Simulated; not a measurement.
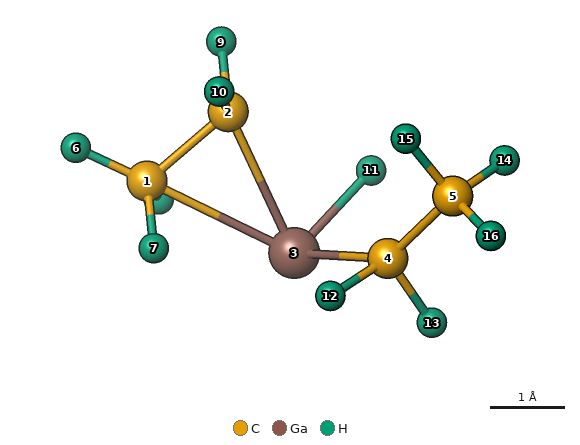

Starting structure of C₄H₁₁Ga (coarse preliminary run). The picture is a ball-and-stick view, seen at a tilt.

The start comes from a force field.

The calculation used RKS PBE-D4/def2-SVP.

The input:
```yaml
crystal:
  periodic: [false, false, false]
  atoms:
    - {symbol: C, position_ang: [-0.761900, -0.174100, 2.139600]}
    - {symbol: C, position_ang: [0.394600, 0.460600, 1.426800]}
    - {symbol: Ga, position_ang: [-1.357200, 0.361500, 0.015000]}
    - {symbol: C, position_ang: [-0.203600, -0.416800, -1.463100]}
    - {symbol: C, position_ang: [1.099800, -0.250000, -2.090500]}
    - {symbol: H, position_ang: [-0.555500, -0.359600, 3.178700]}
    - {symbol: H, position_ang: [-1.102700, -1.050600, 1.605500]}
    - {symbol: H, position_ang: [-1.605600, 0.620100, 2.106400]}
    - {symbol: H, position_ang: [0.727200, 1.406300, 1.989300]}
    - {symbol: H, position_ang: [1.234400, -0.268300, 1.445600]}
    - {symbol: H, position_ang: [-0.703600, 1.861300, -0.387100]}
    - {symbol: H, position_ang: [-0.368600, -1.456100, -1.060500]}
    - {symbol: H, position_ang: [-1.111900, -0.201200, -2.234300]}
    - {symbol: H, position_ang: [1.179800, 0.812000, -2.418500]}
    - {symbol: H, position_ang: [1.875000, -0.457900, -1.303600]}
    - {symbol: H, position_ang: [1.236800, -0.909900, -2.905000]}
basis:
  gaussian: {orbitals: def2-SVP}
hamiltonian: {xc: pbe, dispersion: d4}
relax: {f_tol: 0.03, max_steps: 200}
```

Run as
```bash
dft run in.yaml --threads 4 --pin off --events-out ev --progress --plain --max-ram 11315MiB
```

Predict the outcome.

The energy falls by 4.833 eV in 12 accepted moves (13 points after the start). Largest force component: 4.5 eV/Å at the start, 0.012 eV/Å at the end. The line search rejected the trial step at point 7 of the run, counted from 0. Ga3 moves most after the best rigid fit: 1.07 Å. Largest moves by element: Ga 1.07 Å, H 0.60 Å, C 0.40 Å. Near-neighbour distances that change, for instance: Ga3–H8 2.122 → 3.145 Å, Ga3–H7 2.142 → 3.143 Å, C1–Ga3 2.271 → 2.939 Å, C2–Ga3 2.252 → 1.999 Å. Among the angles between lasting bonds that change: C2–Ga3–H11 79.0° → 119.5°, C1–C2–Ga3 71.3° → 111.7°, C4–Ga3–H11 87.0° → 120.0°.

The structure at the end:

```xyz
16

C    -0.9038   -0.1952    2.5086
C     0.2064    0.4364    1.6489
Ga   -0.4380    0.8593   -0.1954
C    -0.2081   -0.4609   -1.6779
C     1.1619   -0.3083   -2.3638
H    -0.5513   -0.4359    3.5352
H    -1.2822   -1.1449    2.0732
H    -1.7791    0.4792    2.6234
H     0.5770    1.3673    2.1281
H     1.0729   -0.2556    1.5765
H    -1.1443    2.2609   -0.4786
H    -0.3106   -1.4856   -1.2591
H    -1.0248   -0.3336   -2.4191
H     1.2912    0.6950   -2.8229
H     2.0048   -0.4502   -1.6540
H     1.3049   -1.0506   -3.1788
```

After the run, drawn alike:

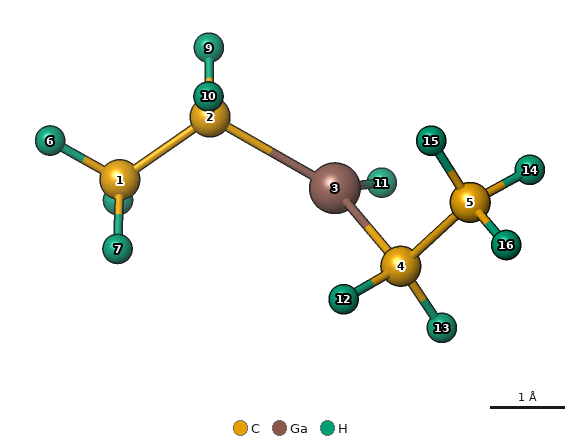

Timing: the run behind this (16 atoms in its input) took 31 s on 4 threads of Arm Neoverse V1. The host was shared, so the time is rough. The program was a development build.
